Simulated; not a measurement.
# Scatterers in a linear Mg chain, part 3 of 4

Aim: how strongly do single defects scatter electrons in this chain?

DFT PBE, plane waves, PAW; relaxation of a chain's period (the session's first sound run).

So far, conductance of the junction (G₀): step 4 (transmission between the leads, 12 atoms, defect one atom …) 7.9e-5.

### 5. Relaxation of the scattering region

This step: DFT PBE, plane waves, PAW; relaxation of a junction in a chain, ends held.

System of this step: linear Mg chain, HH set into the chain. The cell holds 14 atoms: 12 Mg and 2 H. Cell: a = 7.500 Å, b = 7.500 Å, c = 38.657 Å, α = 90.0°, β = 90.0°, γ = 90.0°. Regions: held atoms, 7 atoms (7 Mg); free atoms, 7 atoms (5 Mg and 2 H). Vacuum lies along a and b. The structure's axis is c.

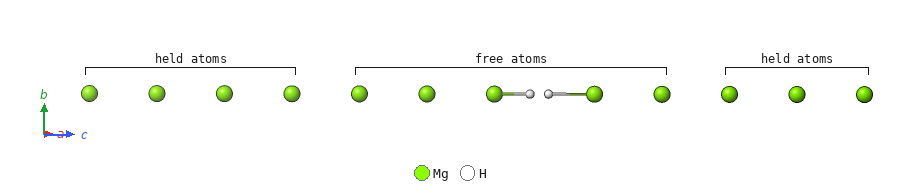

The cell of this step (magnesium green, hydrogen white).

7 atoms at the defect are free to relax, while 7 stay where the perfect chain has them, so that the ends still repeat as a lead.

input.yaml reads:

```yaml
crystal:
  lattice:
    - [7.5, 0.0, 0.0]
    - [0.0, 7.5, 0.0]
    - [0.0, 0.0, 38.6568737748]
  atoms:
    - { symbol: Mg, position: [0.5, 0.5, 0.0] }
    - { symbol: Mg, position: [0.5, 0.5, 0.080109672] }
    - { symbol: Mg, position: [0.5, 0.5, 0.160219344] }
    - { symbol: Mg, position: [0.5, 0.5, 0.240329016] }
    - { symbol: Mg, position: [0.5, 0.5, 0.320438688] }
    - { symbol: Mg, position: [0.5, 0.5, 0.40054836] }
    - { symbol: Mg, position: [0.5, 0.5, 0.480658032] }
    - { symbol: Mg, position: [0.5, 0.5, 0.59945164] }
    - { symbol: Mg, position: [0.5, 0.5, 0.679561312] }
    - { symbol: Mg, position: [0.5, 0.5, 0.759670984] }
    - { symbol: Mg, position: [0.5, 0.5, 0.839780656] }
    - { symbol: Mg, position: [0.5, 0.5, 0.919890328] }
    - { symbol: H, position: [0.5, 0.5, 0.522927358] }
    - { symbol: H, position: [0.5, 0.5, 0.544915686] }
kpoints:
  mp_grid: { grid: [1, 1, 2] }
scf:
  occupations: { method: fermi_dirac, width: 0.05 }
hamiltonian:
  xc: pbe
relax:
  constraints: [{ sites: [0, 1, 2, 3, 9, 10, 11] }]
  f_tol: 0.03
  max_steps: 40
```

Started as:

```sh
$ dft run input.yaml --threads 4 --pin off --max-ram 8192MiB --backend cpu --events-out ev --progress --plain --runs-dir out
```

Numbers of over 12 decimals in the logs are rounded to 6 here.

The program printed:

```text
[...]
Crystal: 14 atoms, lattice volume = 2174.449 Å³
Basis set: ecut = 420 eV, 42513 PW (Γ), exchange–correlation on 108×108×540 points (8 copies of the dense FFT grid, shifted against one another)
Bands: 75, of which v1, the nominal top of the filled ones, is band 61 counted from 1 (60 counted from 0)
Symmetry: 8 space group operations
[...]
k-points: 2
[...]
SCF iter   1: F=—  HF=-23101.679140 eV  |F-HF|=—  |Δ(HF+E_count)|=         —  Δρ=2.27e-3  dr2=5.69e-1  ethr=1.77e-3  ⟨swp⟩=27.0  Hψ=1049  notcnv=0
[...]
SCF iter   6: F=-23101.629803 eV  HF=-23101.629808 eV  |F-HF|=5.39e-6  |Δ(HF+E_count)|=   5.85e-6  Δρ=6.04e-6  dr2=7.11e-6  ethr=1.84e-8  ⟨swp⟩=6.5  Hψ=444  notcnv=0
SCF 1 converged in 6 iterations: F = -23101.629803 eV  dr2 = 7.11e-6
[...]
relax step   1: F+E_penalty+E_count = -23101.62980251 eV  Δ(F+E_penalty+E_count) = +0.000e0 eV  max|allowed force component| = 2.524e0 eV/Å  Δτ_max = 0.0000 Å  (6 SCF iters, dr2 threshold 2.25e-5 eV, accepted)
[...]
SCF iter   5: F=-23102.030812 eV  HF=-23102.030824 eV  |F-HF|=1.24e-5  |Δ(HF+E_count)|=   4.00e-6  Δρ=1.76e-5  dr2=1.30e-5  ethr=8.20e-8  ⟨swp⟩=4.0  Hψ=557  notcnv=0
SCF 2 converged in 5 iterations: F = -23102.030812 eV  dr2 = 1.30e-5
relax step   2: F+E_penalty+E_count = -23102.03081196 eV  Δ(F+E_penalty+E_count) = -4.010e-1 eV  max|allowed force component| = 8.920e-1 eV/Å  Δτ_max = 0.1623 Å  (5 SCF iters, dr2 threshold 1.00e-4 eV, accepted)
SCF iter   1: F=—  HF=-23102.141251 eV  |F-HF|=—  |Δ(HF+E_count)|=         —  Δρ=1.78e-3  dr2=8.86e-2  ethr=7.17e-4  ⟨swp⟩=10.0  Hψ=376  notcnv=0
[...]
SCF iter   5: F=-23102.128515 eV  HF=-23102.128526 eV  |F-HF|=1.12e-5  |Δ(HF+E_count)|=   2.73e-6  Δρ=1.36e-5  dr2=1.15e-5  ethr=4.08e-8  ⟨swp⟩=6.0  Hψ=421  notcnv=0
SCF 3 converged in 5 iterations: F = -23102.128515 eV  dr2 = 1.15e-5
[...]
relax step   3: F+E_penalty+E_count = -23102.12851526 eV  Δ(F+E_penalty+E_count) = -9.770e-2 eV  max|allowed force component| = 5.652e-2 eV/Å  Δτ_max = 0.1514 Å  (5 SCF iters, dr2 threshold 4.97e-5 eV, accepted)
[... from here on, the SCF cycles and remarks between the steps are left out ...]
relax step   4: F+E_penalty+E_count = -23102.12903491 eV  Δ(F+E_penalty+E_count) = -5.197e-4 eV  max|allowed force component| = 4.192e-2 eV/Å  Δτ_max = 0.0096 Å  (6 SCF iters, accepted)
relax step   5: F+E_penalty+E_count = -23102.12975856 eV  Δ(F+E_penalty+E_count) = -7.236e-4 eV  max|allowed force component| = 3.554e-2 eV/Å  Δτ_max = 0.0176 Å  (6 SCF iters, accepted)
relax step   6: F+E_penalty+E_count = -23102.13199090 eV  Δ(F+E_penalty+E_count) = -2.232e-3 eV  max|allowed force component| = 5.790e-2 eV/Å  Δτ_max = 0.0445 Å  (7 SCF iters, accepted)
relax step   7: F+E_penalty+E_count = -23102.13413274 eV  Δ(F+E_penalty+E_count) = -2.142e-3 eV  max|allowed force component| = 9.098e-2 eV/Å  Δτ_max = 0.0222 Å  (4 SCF iters, dr2 threshold 2.41e-6 eV, accepted)
relax step   8: F+E_penalty+E_count = -23102.15412599 eV  Δ(F+E_penalty+E_count) = -1.999e-2 eV  max|allowed force component| = 2.351e-1 eV/Å  Δτ_max = 0.0826 Å  (5 SCF iters, dr2 threshold 8.28e-6 eV, accepted)
relax step   9: F+E_penalty+E_count = -23102.20183112 eV  Δ(F+E_penalty+E_count) = -4.771e-2 eV  max|allowed force component| = 4.167e-1 eV/Å  Δτ_max = 0.1950 Å  (8 SCF iters, dr2 threshold 5.53e-5 eV, accepted)
relax step  10: F+E_penalty+E_count = -23102.28672418 eV  Δ(F+E_penalty+E_count) = -8.489e-2 eV  max|allowed force component| = 1.985e-1 eV/Å  Δτ_max = 0.1844 Å  (7 SCF iters, dr2 threshold 1.00e-4 eV, accepted)
relax step  11: F+E_penalty+E_count = -23102.30942913 eV  Δ(F+E_penalty+E_count) = -2.270e-2 eV  max|allowed force component| = 3.811e-2 eV/Å  Δτ_max = 0.1054 Å  (6 SCF iters, dr2 threshold 8.94e-6 eV, accepted)
relax step  12: F+E_penalty+E_count = -23102.31063978 eV  Δ(F+E_penalty+E_count) = -1.211e-3 eV  max|allowed force component| = 8.592e-3 eV/Å  Δτ_max = 0.0336 Å  (7 SCF iters, accepted)
relax step  13: F+E_penalty+E_count = -23102.30552231 eV  Δ(F+E_penalty+E_count) = +5.117e-3 eV  max|allowed force component| = 1.696e-1 eV/Å  Δτ_max = 0.0427 Å  (8 SCF iters, rejected (line search))
SCF iter   1: F=—  HF=-23102.311428 eV  |F-HF|=—  |Δ(HF+E_count)|=         —  Δρ=3.78e-4  dr2=3.88e-3  ethr=3.15e-5  ⟨swp⟩=4.0  Hψ=289  notcnv=0
[...]
SCF iter   8: F=-23102.310652 eV  HF=-23102.310652 eV  |F-HF|=1.80e-8  |Δ(HF+E_count)|=   1.04e-8  Δρ=2.83e-7  dr2=2.12e-8  ethr=8.20e-11  ⟨swp⟩=5.5  Hψ=420  notcnv=0
SCF 14 converged in 8 iterations: F = -23102.310652 eV  dr2 = 2.12e-8
relax step  14: F+E_penalty+E_count = -23102.31065161 eV  Δ(F+E_penalty+E_count) = -1.183e-5 eV  max|allowed force component| = 1.580e-3 eV/Å  Δτ_max = 0.0026 Å  (8 SCF iters, accepted)
SCF converged after 8 iterations
Free energy (F): -23102.310652 eV
[...]
Internal energy: -23102.304464 eV  (E = F + TS)
E sigma→0 (E₀):  -23102.307558 eV
Entropy (-TS):   -0.006188 eV (-0.442 meV/atom)
Fermi energy:    -1.253016 eV
[...]
--- Forces (eV/Å), atoms counted from 1 ---
  atom   1  Mg     0.00000000     0.00000000    -0.00121281
  atom   2  Mg    -0.00000000     0.00000000     0.00326154
  atom   3  Mg    -0.00000000     0.00000000     0.00490071
  atom   4  Mg     0.00000000     0.00000000    -0.30390773
  atom   5  Mg     0.00000000     0.00000000    -0.00158049
  atom   6  Mg     0.00000000     0.00000000     0.00106606
  atom   7  Mg     0.00000000     0.00000000    -0.00022961
  atom   8  Mg    -0.00000000     0.00000000    -0.00055627
  atom   9  Mg    -0.00000000     0.00000000    -0.00072076
  atom  10  Mg    -0.00000000     0.00000000     0.31666617
  atom  11  Mg    -0.00000000     0.00000000    -0.01084188
  atom  12  Mg     0.00000000     0.00000000    -0.00641625
  atom  13  H      0.00000000     0.00000000    -0.00030207
  atom  14  H     -0.00000000     0.00000000    -0.00011128
  max |Σ_I F_I| component: 1.53e-5 eV/Å
--- Relaxed structure (14 steps of the walk, 13 accepted, 0 SCFs on fresh bases) ---
  F+E_penalty+E_count = -23102.31065161 eV   max|allowed force component| = 1.580e-3 eV/Å
  atoms:
    - { symbol: Mg, position: [0.5, 0.5, 0.0] }
    - { symbol: Mg, position: [0.5, 0.5, 0.080109672] }
    - { symbol: Mg, position: [0.5, 0.5, 0.160219344] }
    - { symbol: Mg, position: [0.5, 0.5, 0.240329016] }
    - { symbol: Mg, position: [0.5, 0.5, 0.316688] }
    - { symbol: Mg, position: [0.5, 0.5, 0.392734] }
    - { symbol: Mg, position: [0.5, 0.5, 0.467852] }
    - { symbol: Mg, position: [0.5, 0.5, 0.608508] }
    - { symbol: Mg, position: [0.5, 0.5, 0.683637] }
    - { symbol: Mg, position: [0.5, 0.5, 0.759670984] }
    - { symbol: Mg, position: [0.5, 0.5, 0.839780656] }
    - { symbol: Mg, position: [0.5, 0.5, 0.919890328] }
    - { symbol: H, position: [0.5, 0.5, 0.512374] }
    - { symbol: H, position: [0.5, 0.5, 0.563988] }
```

Wall time 75 s (4 threads of Intel Xeon Platinum 8488C (Sapphire Rapids), shared host); peak memory 2 GiB; 4.6 min of CPU time.

Step by step:

```csv
step,energy less that of the first step (eV),largest force component (eV/Å)
1,0.0000,2.5240
2,-0.4010,0.8920
3,-0.4987,0.0565
4,-0.4992,0.0419
5,-0.5000,0.0355
6,-0.5022,0.0579
7,-0.5043,0.0910
8,-0.5243,0.2351
9,-0.5720,0.4167
10,-0.6569,0.1985
11,-0.6796,0.0381
12,-0.6808,0.0086
13,-0.6757,0.1696
14,-0.6808,0.0016
```

Relaxation step 13 was tried and not accepted.

The run keeps the 8 symmetry operations that it works with, so distortions that break them were not tested.

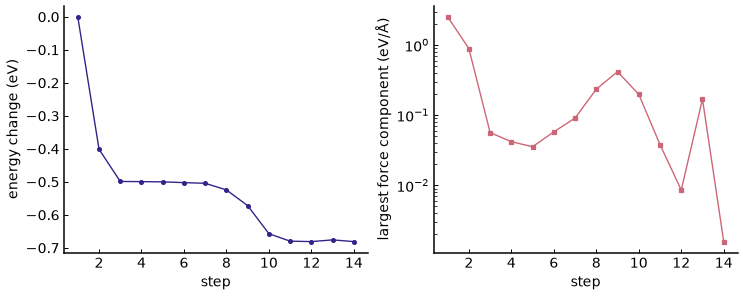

Energy and largest force along the relaxation.

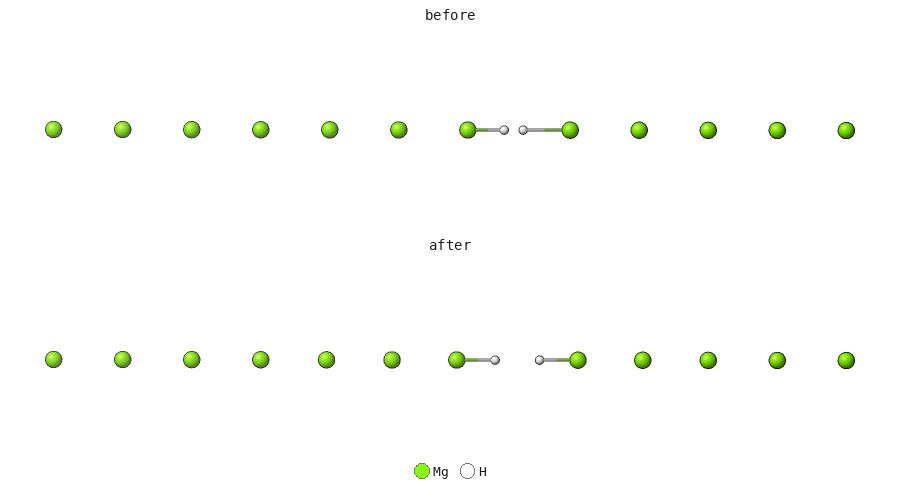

Before and after, at one scale.

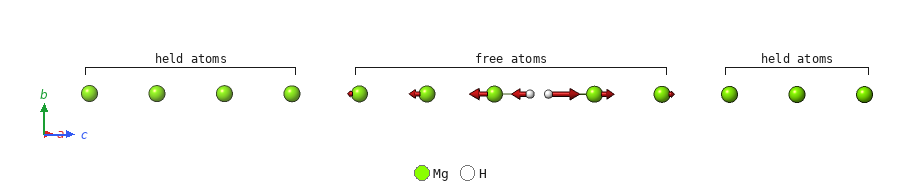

Displacements in the relaxation, exaggerated; the longest in the cell stands for 0.74 Å.

The atoms that moved most (Å):

```csv
atom,dx,dy,dz,length
H14,0.000,0.000,0.737,0.737
Mg7,0.000,0.000,-0.495,0.495
H13,0.000,0.000,-0.408,0.408
Mg8,0.000,0.000,0.350,0.350
Mg6,0.000,0.000,-0.302,0.302
Mg9,0.000,0.000,0.158,0.158
Mg5,0.000,0.000,-0.145,0.145
```

Numbers from this step:

| Property | Result |
| --- | --- |
| energy at zero smearing | -23102.3076 eV |

The largest force component on a free atom ends at 0.002 eV/Å, under the limit of 0.03. The first H ends nearest to Mg at 1.72 Å. 1 atom of the wire itself, hydrogen apart, moved by over 0.45 Å, up to 0.50 Å.

### 6. Transmission between the leads, 14 atoms, defect HH set into the chain

This step: DFT PBE, plane waves, PAW; transmission of a junction in a chain.

The transmission is computed for this geometry in the same way.

input.yaml reads:

```yaml
crystal:
  lattice:
    - [7.5, 0.0, 0.0]
    - [0.0, 7.5, 0.0]
    - [0.0, 0.0, 38.6568737748]
  atoms:
    - { symbol: Mg, position: [0.5, 0.5, 0.0] }
    - { symbol: Mg, position: [0.5, 0.5, 0.080109672] }
    - { symbol: Mg, position: [0.5, 0.5, 0.160219344] }
    - { symbol: Mg, position: [0.5, 0.5, 0.240329016] }
    - { symbol: Mg, position: [0.5, 0.5, 0.3166884336] }
    - { symbol: Mg, position: [0.5, 0.5, 0.3927338902] }
    - { symbol: Mg, position: [0.5, 0.5, 0.467852428] }
    - { symbol: Mg, position: [0.5, 0.5, 0.6085083291] }
    - { symbol: Mg, position: [0.5, 0.5, 0.6836365072] }
    - { symbol: Mg, position: [0.5, 0.5, 0.759670984] }
    - { symbol: Mg, position: [0.5, 0.5, 0.839780656] }
    - { symbol: Mg, position: [0.5, 0.5, 0.919890328] }
    - { symbol: H, position: [0.5, 0.5, 0.5123743438] }
    - { symbol: H, position: [0.5, 0.5, 0.5639880687] }
kpoints:
  mp_grid: { grid: [1, 1, 4] }
scf:
  occupations: { method: fermi_dirac, width: 0.05 }
hamiltonian:
  xc: pbe
output:
  transmission:
    e_range: [-2, 2]
    de: 0.035
    kmesh: [1, 1]
    reduced_basis: true
    leads: [[11, 0]]
  dos: { projected: true, e_range: [-4, 3] }
  write_potential: true
  write_density: true
  volumetric_format: npy
```

The program printed:

```text
[...]
Crystal: 14 atoms, lattice volume = 2174.449 Å³
Basis set: ecut = 420 eV, 42513 PW (Γ)
Bands: 75, of which v1, the nominal top of the filled ones, is band 61 counted from 1 (60 counted from 0)
Symmetry: 8 space group operations
[...]
k-points: 3 of 4 (time reversal used)
[...]
SCF iter   1: F=—  HF=-23102.335037 eV  |F-HF|=—  |Δ(HF+E_count)|=         —  Δρ=2.70e-3  dr2=3.86e-1  ethr=1.77e-3  ⟨swp⟩=25.7  Hψ=1702  notcnv=0
[...]
SCF iter  10: F=-23102.311164 eV  HF=-23102.311164 eV  |F-HF|=3.42e-8  |Δ(HF+E_count)|=   4.16e-8  Δρ=4.81e-7  dr2=4.52e-8  ethr=8.20e-11  ⟨swp⟩=10.7  Hψ=665  notcnv=0
SCF 1 converged in 10 iterations: F = -23102.311164 eV  dr2 = 4.52e-8
[...]
transmission: 48 of 288 steps passed
transmission: 96 of 288 steps passed
[...]
transmission: 288 of 288 steps passed
[...]
Second SCF, for the conductance: iteration 1, dr2 1.163e-4 eV
Second SCF, for the conductance: iteration 2, dr2 9.505e-5 eV
Second SCF, for the conductance: iteration 3, dr2 3.856e-6 eV
Second SCF, for the conductance: iteration 4, dr2 6.866e-7 eV
Second SCF, for the conductance: iteration 5, dr2 4.083e-7 eV
Second SCF, for the conductance: iteration 6, dr2 2.557e-8 eV
transmission: 48 of 288 steps passed
transmission: 96 of 288 steps passed
[...]
transmission: 288 of 288 steps passed
SCF converged after 10 iterations
Free energy (F): -23102.311164 eV
[...]
Internal energy: -23102.305282 eV  (E = F + TS)
E sigma→0 (E₀):  -23102.308223 eV
Entropy (-TS):   -0.005882 eV (-0.420 meV/atom)
Fermi energy:    -1.256742 eV
[...]
--- Band table (eV) ---
  k-point 0: bands = [... 57 lower, -2.8525, -2.6466, -1.9734, -1.5892, -0.9386, -0.9386, -0.8619, -0.8619, ... 10 higher]
  k-point 1: bands = [... 57 lower, -2.9722, -2.5311, -2.0506, -1.5384, -0.9384, -0.9384, -0.8624, -0.8624, ... 10 higher]
  k-point 2: bands = [... 57 lower, -3.0967, -2.4281, -2.1390, -1.4951, -0.9383, -0.9383, -0.8629, -0.8629, ... 10 higher]
--- Transmission ---
  basis      : 497 plane waves across, 48 finite elements along
  points     : 1, standing for a mesh of 1 x 1
[...]
filled         : 164.1 meV under the level at which it is neutral
    channels       : 0.000000e0 a spin
[...]
slowest decay  : 0.0184 /Å at (0.0000, 0.0000)
  junction   : crystal 0 to crystal 0, 1.55 to 37.11 Å
    transmission   : 0.000000e0 a spin
[...]
conductance    : 4.3757e11 S/m² at 300 K (4.3904e11 on every other energy)
[...]
resistance     : 2.2396e0 Ω µm² beyond half of each lead's own
```

Elapsed: 2.1 min, on 4 threads; peak memory 3.4 GiB; 7.7 min of CPU time.

This step gave:

* energy at zero smearing: -23102.3082 eV
* step of the lead's Hamiltonian: 5.9 meV
* slowest decay in the lead at the energy nearest the Fermi level: 0.0184 Å⁻¹
* conductance of the junction: 0.003177 G₀

The transmission, one spin by energy, zero at the Fermi level:

```csv
energy (eV),"transmission, one spin"
-2.0000,0.659
-1.7550,0.616
-1.5100,0.558
-1.2650,0.459
-0.9850,0.314
-0.7400,0.208
-0.4950,0.138
-0.2500,0.0862
-0.0050,0
0.2400,0
0.4850,0.0143
0.7650,0.0925
1.0100,0.138
1.2550,0.202
1.5000,0.309
1.6750,0.548
1.7450,0.379
```

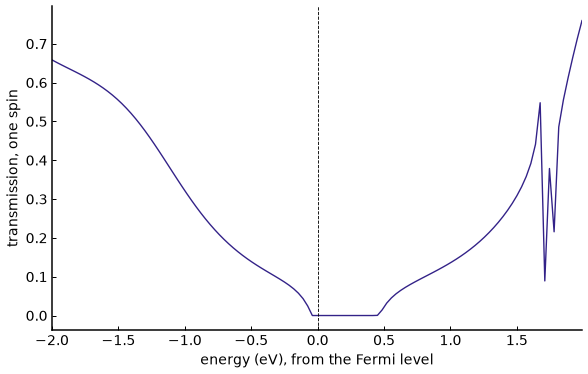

Transmission, one spin, plotted against energy.

Open channels of the lead, one spin against energy, zero at the Fermi level:

```csv
energy (eV),"open channels of the lead, one spin"
-2.000,1
-1.790,1
-1.615,1
-1.405,1
-1.195,1
-0.985,1
-0.810,1
-0.600,1
-0.390,1
-0.215,1
-0.005,0
0.205,0
0.415,0
0.590,3
0.800,3
1.010,3
1.185,3
1.395,3
1.605,3
1.815,4
```

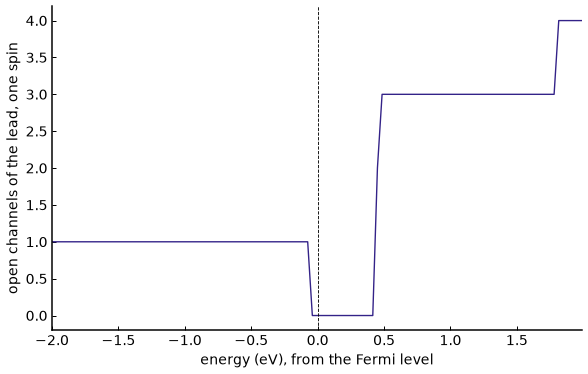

Open channels of the lead, one spin against energy.

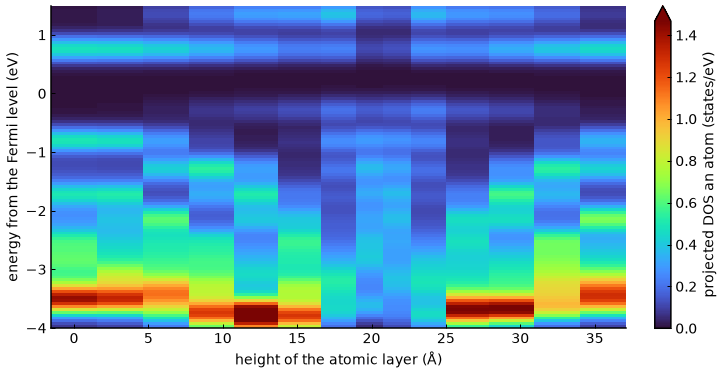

Projected DOS an atom over height of the atomic layer and energy from the Fermi level. Layers: Mg Mg Mg Mg Mg Mg Mg H H Mg Mg Mg Mg Mg (hydrogen named only where alone); broadened by a Gaussian of 0.15 eV, since few k-points sample the long cell.

The conductance is 0.00318 G₀, with 0 channels a spin open in the lead; the transmission at the nearest energy alone would give 0 G₀, so T(E) varies within the thermal window. The lead's Hamiltonian steps by 5.9 meV, which the program lets pass, though it counts in the error estimate. The largest term of the program's error estimate is 100 %.

[end of part 3 of 4]

[Logs are printed without paths, hosts, clocks, repeated set-up lines and the standing remarks that a program may print on its own settings, such as how far it seeks lower states.]

[Hosts, paths, dates, database ids (printed as entryN), source tags and the programs' standing remarks are cut or masked in the printed files.]
